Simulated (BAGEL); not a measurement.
# C6H12 (SMILES C/C=C\CCC): RI-MP2/6-31G(d) (density fitting with cc-pvqz-jkfit, spherical functions)

What is the energy change on altering one bond length of C6H12 at RI-MP2/6-31G* (density fitting with cc-pvqz-jkfit, spherical functions)? 

Program for the calculation: BAGEL 1.2.2.

1 further run of the same task is left out (set aside as unsound or not needed). Runs told in other sessions of the task aren't counted.

## 1. The molecule

C6H12 has 18 atoms, charge 0, and is taken as a singlet. SMILES: `C/C=C\CCC`. Geometry: relaxed at PBE0-D4/def2-TZVP. This is one conformer, not always the lowest.

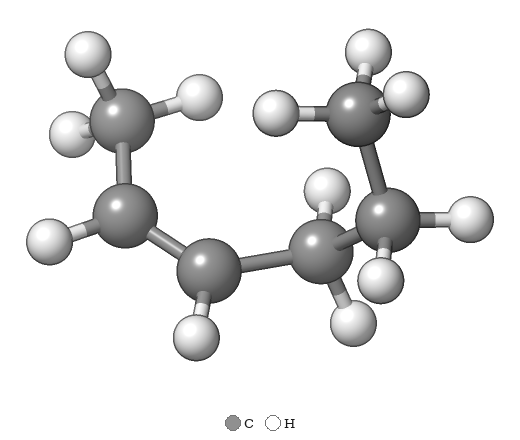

The structure, seen from a chosen angle (carbon grey, hydrogen white).

## 2. The energy at RI-MP2/6-31G(d) (density fitting with cc-pvqz-jkfit, spherical functions)

File job.json:

```json
{ "bagel": [

{
  "title": "molecule",
  "basis": "6-31gs.json",
  "df_basis": "cc-pvqz-jkfit",
  "angstrom": true,
  "geometry": [
    { "atom": "C", "xyz": [   -1.976330,   -1.195200,    0.490500 ] },
    { "atom": "C", "xyz": [   -0.700410,   -1.141990,    1.260060 ] },
    { "atom": "C", "xyz": [    0.515560,   -0.869330,    0.794430 ] },
    { "atom": "C", "xyz": [    0.908880,   -0.538960,   -0.607840 ] },
    { "atom": "C", "xyz": [    1.408940,    0.899720,   -0.755100 ] },
    { "atom": "C", "xyz": [    0.322050,    1.933110,   -0.517000 ] },
    { "atom": "H", "xyz": [   -2.441680,   -2.182390,    0.576380 ] },
    { "atom": "H", "xyz": [   -1.841300,   -0.977900,   -0.568860 ] },
    { "atom": "H", "xyz": [   -2.697930,   -0.475590,    0.890600 ] },
    { "atom": "H", "xyz": [   -0.791610,   -1.351790,    2.323840 ] },
    { "atom": "H", "xyz": [    1.334450,   -0.863100,    1.512390 ] },
    { "atom": "H", "xyz": [    1.708210,   -1.222040,   -0.918320 ] },
    { "atom": "H", "xyz": [    0.076880,   -0.703380,   -1.298160 ] },
    { "atom": "H", "xyz": [    2.235560,    1.064650,   -0.054580 ] },
    { "atom": "H", "xyz": [    1.827870,    1.027720,   -1.758470 ] },
    { "atom": "H", "xyz": [   -0.491480,    1.818570,   -1.239470 ] },
    { "atom": "H", "xyz": [   -0.107820,    1.828240,    0.482020 ] },
    { "atom": "H", "xyz": [    0.710170,    2.949700,   -0.612440 ] }
  ]
},
{
  "title": "hf"
},
{
  "title": "mp2",
  "ncore": 6
}

]}
```

The basis set 6-31G* is read from a file made from the Basis Set Exchange's data (not shown).

On the command line:

```sh
$ BAGEL_NUM_THREADS=1 BAGEL job.json > job.out
```

What it wrote:

```text
* using 1 threads per process

  ===============================================================
  ===============================================================

  *** Geometry ***

  { "atom" : "C", "xyz" : [     -3.734722,     -2.258601,      0.926911 ] },
  { "atom" : "C", "xyz" : [     -1.323583,     -2.158048,      2.381168 ] },
  { "atom" : "C", "xyz" : [      0.974267,     -1.642796,      1.501255 ] },
  { "atom" : "C", "xyz" : [      1.717534,     -1.018487,     -1.148651 ] },
  { "atom" : "C", "xyz" : [      2.662511,      1.700224,     -1.426932 ] },
  { "atom" : "C", "xyz" : [      0.608586,      3.653048,     -0.976988 ] },
  { "atom" : "H", "xyz" : [     -4.614106,     -4.124119,      1.089200 ] },
  { "atom" : "H", "xyz" : [     -3.479553,     -1.847963,     -1.074990 ] },
  { "atom" : "H", "xyz" : [     -5.098349,     -0.898735,      1.682990 ] },
  { "atom" : "H", "xyz" : [     -1.495926,     -2.554513,      4.391421 ] },
  { "atom" : "H", "xyz" : [      2.521745,     -1.631023,      2.858003 ] },
  { "atom" : "H", "xyz" : [      3.228049,     -2.309321,     -1.735373 ] },
  { "atom" : "H", "xyz" : [      0.145282,     -1.329196,     -2.453167 ] },
  { "atom" : "H", "xyz" : [      4.224596,      2.011897,     -0.103141 ] },
  { "atom" : "H", "xyz" : [      3.454174,      1.942109,     -3.323027 ] },
  { "atom" : "H", "xyz" : [     -0.928763,      3.436599,     -2.342259 ] },
  { "atom" : "H", "xyz" : [     -0.203750,      3.454873,      0.910886 ] },
  { "atom" : "H", "xyz" : [      1.342027,      5.574125,     -1.157344 ] },

  Number of auxiliary basis functions:     1248

  Since a DF basis is specified, we compute 2- and 3-index integrals:
    o Being stored without compression. Storage requirement is 0.116 GB

  Number of basis functions:      108
  Number of electrons      :       48

    * METHOD: MOLECULE                             4.21

  *** RHF ***

  === Nuclear Repulsion ===
   237.1281359998

      * DIIS with orbital gradients will be used.

  === RHF iteration (6-31gs.json) ===
      0       -234.00346864          0.01333689           0.66
      1       -234.15371974          0.00461708           0.64
      2       -234.17225439          0.00152193           0.64
      3       -234.17428720          0.00017471           0.64
      4       -234.17431643          0.00006557           0.64
      5       -234.17432102          0.00001583           0.64
      6       -234.17432131          0.00000442           0.64
      7       -234.17432134          0.00000145           0.64
      8       -234.17432134          0.00000048           0.64
      9       -234.17432134          0.00000019           0.64
     10       -234.17432134          0.00000006           0.64
     11       -234.17432134          0.00000003           0.65
     12       -234.17432134          0.00000001           0.64
    * SCF iteration converged.

    * Permanent dipole moment:
           (    0.019997,     0.003260,     0.032637) a.u.

    * METHOD: HF                                   9.57

  *** RHF ***

  === Nuclear Repulsion ===
   237.1281359998

      * DIIS with orbital gradients will be used.

  === RHF iteration (6-31gs.json) ===
      0       -234.17432134          0.00000000           0.63
    * SCF iteration converged.

    * Permanent dipole moment:
           (    0.019996,     0.003260,     0.032637) a.u.

  === DF-MP2 calculation ===

    * freezing 6 orbitals
    * 3-index integral transformation done
    * assembly done

      MP2 correlation energy:   -0.7728046669      0.57

      MP2 total energy:       -234.9471260061

    * METHOD: MP2                                  1.91

  ===============================================================
```

Wall time 16 s (1 thread of Arm Neoverse N1, shared host); peak memory 0.37 GiB.

## 3. The distorted shape at the same level

File input.json:

```json
{ "bagel" : [

{
  "title" : "molecule",
  "basis" : "6-31gs.json",
  "df_basis" : "cc-pvqz-jkfit",
  "angstrom" : "true",
  "geometry" : [
    { "atom" : "C", "xyz" : [      -2.034552,      -1.347700,       0.504817 ] },
    { "atom" : "C", "xyz" : [      -0.758632,      -1.294490,       1.274377 ] },
    { "atom" : "C", "xyz" : [       0.457338,      -1.021830,       0.808747 ] },
    { "atom" : "C", "xyz" : [       0.850658,      -0.691460,      -0.593523 ] },
    { "atom" : "C", "xyz" : [       1.350718,       0.747220,      -0.740783 ] },
    { "atom" : "C", "xyz" : [       0.263828,       1.780610,      -0.502683 ] },
    { "atom" : "H", "xyz" : [      -2.499902,      -2.334890,       0.590697 ] },
    { "atom" : "H", "xyz" : [      -1.899522,      -1.130400,      -0.554543 ] },
    { "atom" : "H", "xyz" : [      -2.756152,      -0.628090,       0.904917 ] },
    { "atom" : "H", "xyz" : [      -0.849832,      -1.504290,       2.338157 ] },
    { "atom" : "H", "xyz" : [       1.276228,      -1.015600,       1.526707 ] },
    { "atom" : "H", "xyz" : [       1.649988,      -1.374540,      -0.904003 ] },
    { "atom" : "H", "xyz" : [       0.018658,      -0.855880,      -1.283843 ] },
    { "atom" : "H", "xyz" : [       2.177338,       0.912150,      -0.040263 ] },
    { "atom" : "H", "xyz" : [       1.769648,       0.875220,      -1.744153 ] },
    { "atom" : "H", "xyz" : [      -0.549702,       1.666070,      -1.225153 ] },
    { "atom" : "H", "xyz" : [      -0.166042,       1.675740,       0.496337 ] },
    { "atom" : "H", "xyz" : [       0.710170,       2.949700,      -0.612440 ] }
  ]
},

{
  "title" : "hf"
},

{
  "title" : "mp2",
  "ncore" : 6
}

]}
```

The basis set 6-31G* is read from a file made from the Basis Set Exchange's data (not shown).

On the command line:

```sh
$ BAGEL_NUM_THREADS=1 BAGEL input.json > input.out
```

What it wrote:

```text
* using 1 threads per process

  ===============================================================
  ===============================================================

  *** Geometry ***

  { "atom" : "C", "xyz" : [     -3.844746,     -2.546784,      0.953966 ] },
  { "atom" : "C", "xyz" : [     -1.433607,     -2.446232,      2.408224 ] },
  { "atom" : "C", "xyz" : [      0.864244,     -1.930979,      1.528310 ] },
  { "atom" : "C", "xyz" : [      1.607511,     -1.306670,     -1.121596 ] },
  { "atom" : "C", "xyz" : [      2.552487,      1.412041,     -1.399877 ] },
  { "atom" : "C", "xyz" : [      0.498563,      3.364865,     -0.949933 ] },
  { "atom" : "H", "xyz" : [     -4.724130,     -4.412303,      1.116256 ] },
  { "atom" : "H", "xyz" : [     -3.589576,     -2.136146,     -1.047934 ] },
  { "atom" : "H", "xyz" : [     -5.208372,     -1.186918,      1.710045 ] },
  { "atom" : "H", "xyz" : [     -1.605950,     -2.842696,      4.418476 ] },
  { "atom" : "H", "xyz" : [      2.411721,     -1.919206,      2.885058 ] },
  { "atom" : "H", "xyz" : [      3.118025,     -2.597504,     -1.708318 ] },
  { "atom" : "H", "xyz" : [      0.035259,     -1.617379,     -2.426112 ] },
  { "atom" : "H", "xyz" : [      4.114573,      1.723714,     -0.076086 ] },
  { "atom" : "H", "xyz" : [      3.344150,      1.653926,     -3.295971 ] },
  { "atom" : "H", "xyz" : [     -1.038786,      3.148416,     -2.315204 ] },
  { "atom" : "H", "xyz" : [     -0.313774,      3.166690,      0.937941 ] },
  { "atom" : "H", "xyz" : [      1.342027,      5.574125,     -1.157344 ] },

  Number of auxiliary basis functions:     1248

  Since a DF basis is specified, we compute 2- and 3-index integrals:
    o Being stored without compression. Storage requirement is 0.116 GB

  Number of basis functions:      108
  Number of electrons      :       48

    * METHOD: MOLECULE                             4.28

  *** RHF ***

  === Nuclear Repulsion ===
   236.4813254644

      * DIIS with orbital gradients will be used.

  === RHF iteration (6-31gs.json) ===
      0       -233.98998538          0.01330553           0.67
      1       -234.13900227          0.00467566           0.65
      2       -234.15797791          0.00156083           0.64
      3       -234.16010672          0.00018474           0.64
      4       -234.16013895          0.00006644           0.65
      5       -234.16014374          0.00001589           0.65
      6       -234.16014403          0.00000482           0.65
      7       -234.16014406          0.00000137           0.65
      8       -234.16014407          0.00000043           0.65
      9       -234.16014407          0.00000017           0.65
     10       -234.16014407          0.00000006           0.65
     11       -234.16014407          0.00000003           0.66
     12       -234.16014407          0.00000001           0.65
    * SCF iteration converged.

    * Permanent dipole moment:
           (    0.041379,     0.092463,     0.023555) a.u.

    * METHOD: HF                                   9.74

  *** RHF ***

  === Nuclear Repulsion ===
   236.4813254644

      * DIIS with orbital gradients will be used.

  === RHF iteration (6-31gs.json) ===
      0       -234.16014407          0.00000000           0.64
    * SCF iteration converged.

    * Permanent dipole moment:
           (    0.041378,     0.092463,     0.023555) a.u.

  === DF-MP2 calculation ===

    * freezing 6 orbitals
    * 3-index integral transformation done
    * assembly done

      MP2 correlation energy:   -0.7746658241      0.58

      MP2 total energy:       -234.9348098906

    * METHOD: MP2                                  1.93

  ===============================================================
```

Wall time 16 s (1 thread of Arm Neoverse N1, shared host); peak memory 0.37 GiB.

## 4. Results

At RI-MP2/6-31G* (density fitting with cc-pvqz-jkfit, spherical functions), 6 core orbitals frozen:

```
                                                          quantity          value
                                         first shape: total energy  -234.94713 Eh
          first shape: correlation energy (6 core orbitals frozen)     -772.8 mEh
                                     distorted shape: total energy  -234.93481 Eh
      distorted shape: correlation energy (6 core orbitals frozen)     -774.7 mEh
energy change with the C6–H18 bond stretched from 1.092 to 1.256 Å       0.335 eV
```

With the C6–H18 bond stretched from 1.092 to 1.256 Å the energy rises by 0.34 eV (32.3 kJ/mol). The first shape isn't relaxed at this level, so the change isn't measured from a minimum.
